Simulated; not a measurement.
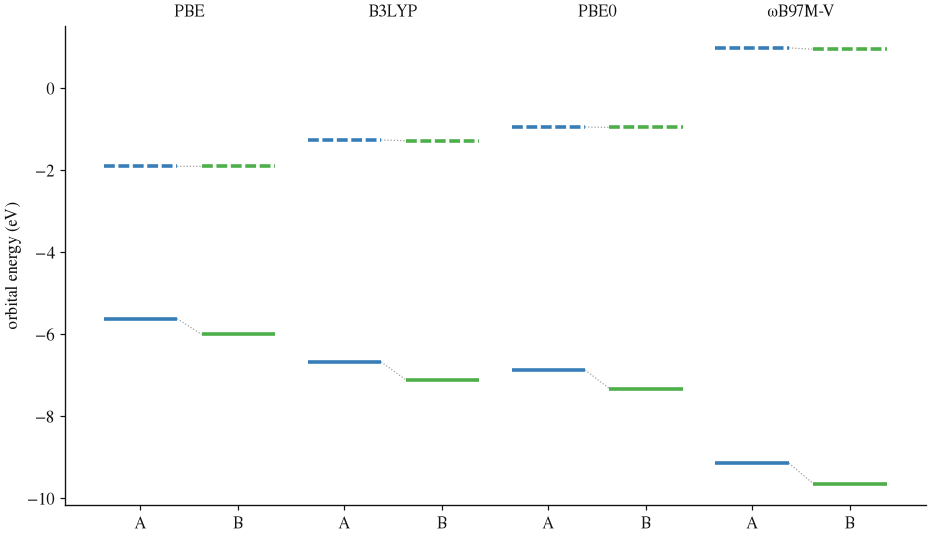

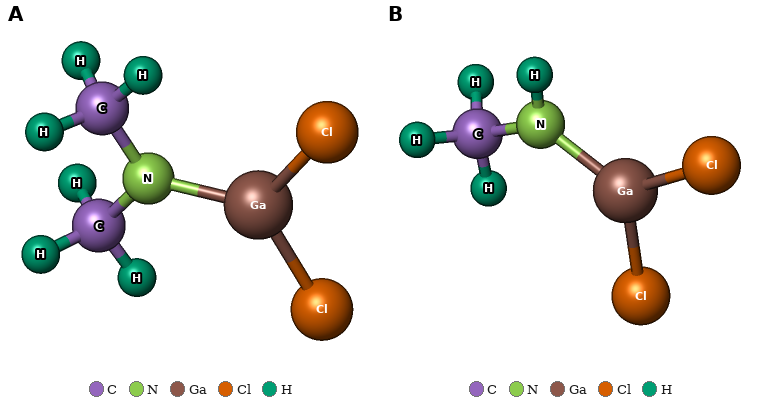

One change: A, C₂H₆Cl₂GaN (SMILES C[N](C)[Ga]([Cl])[Cl]), becomes B, CH₄Cl₂GaN (SMILES C[NH][Ga]([Cl])[Cl]). CH₃ on N is replaced by H. HOMO (solid) and LUMO (dashed) computed in def2-TZVPP at PBE0-D4/def2-TZVP geometries, both minima by their frequencies, gas phase. Empty levels above zero depend strongly on the basis.

### What does the change do to HOMO and LUMO?

PBE: the HOMO falls by 0.38 eV, the LUMO hardly moves, and the separation goes from 3.72 to 4.09 eV. B3LYP: the HOMO falls by 0.43 eV, the LUMO falls by 0.02 eV, and the separation goes from 5.41 to 5.83 eV. PBE0: the HOMO falls by 0.46 eV, the LUMO hardly moves, and the separation goes from 5.92 to 6.37 eV. ωB97M-V: the HOMO falls by 0.50 eV, the LUMO falls by 0.03 eV, and the separation goes from 10.12 to 10.59 eV.

### Do the functionals agree on the effect?

They agree on the direction for both levels; the HOMO shift lies between −0.50 and −0.38 eV and the LUMO shift between −0.03 and 0.00 eV, while the separations themselves differ by up to 6.5 eV between functionals.

Note: one conformer of each flexible molecule.
